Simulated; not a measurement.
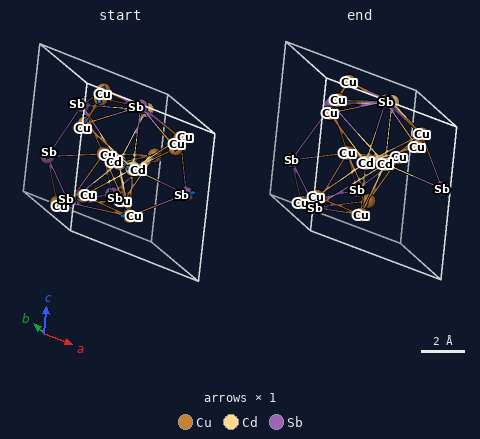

The structure of crystalline Cd$_{3}$Cu$_{11}$Sb$_{6}$ (a generated structure, set up in P1) (coarse preliminary run) before (left) and after (right) a relaxation, at one scale. The blue arrows give the displacements (the part carried along by the change of the cell is left out), at their true length.

The picture is a ball-and-stick view of the cell of the calculation (origin shifted), seen slightly off an axis.

Case: elements placed on the fcc lattice with like neighbours, relaxed further on a centred mesh.

Level of theory: DFT PBE, scalar-relativistic, plane waves, PAW. Settings: plane-wave cutoff 420 eV; k-point mesh 4 × 3 × 3; occupations gaussian; smearing width 0.1 eV; no spin polarisation; cell and atoms relaxed; force threshold 0.04 eV/Å; at most 25 steps.

### Describe what moved and what it gained.

The run was cut off at its time limit before the relaxation converged, so the last structure is only a point on the way. Over 13 accepted moves (14 points after the start) the energy falls by 0.259 eV per cell of the calculation. Largest force component: 0.25 eV/Å at the start, 0.15 eV/Å at the end. The pressure goes from 0.54 to 0.28 GPa. The line search rejected the trial step at point 7 of the run. The atom that moves furthest relative to the cell is a Cd atom (1.05 Å roughly along +a). Largest moves by element: Cd 1.05 Å, Cu 0.56 Å, Sb 0.55 Å. Cell: a 6.507 → 6.589 Å (+1.2 %), b 8.338 → 7.900 Å (−5.3 %), c 8.363 → 8.548 Å (+2.2 %), α 110.4° → 109.6°, β 102.0° → 103.2°, γ 110.7° → 106.3°. Volume +1.9 %. Near-neighbour distances that change, for instance: Cu–Sb 2.875 → 4.034 Å, Cd–Sb 4.172 → 3.206 Å, Cd–Sb 3.287 → 4.198 Å, Cd–Cu 3.691 → 2.864 Å. Bond angles that change, for instance: Cu–Cd–Cd 177.1° → 123.7°, Cu–Cd–Cd 130.5° → 171.6°, Cu–Sb–Cu 109.8° → 136.6°. The space group stays P1 (No. 1).

Time and hardware: the PBE cell relaxation behind this (20 atoms in its input) was stopped at its time limit after 8.7 min of wall time on 4 threads of Intel Xeon 6975P-C (Granite Rapids), with a peak memory of 2.6 GiB. Command: `dft run input.yaml --threads 4 --pin off --max-ram 9216MiB --backend cpu --events-out ev --progress --plain --runs-dir out`. The host was shared, and the program was a development build.
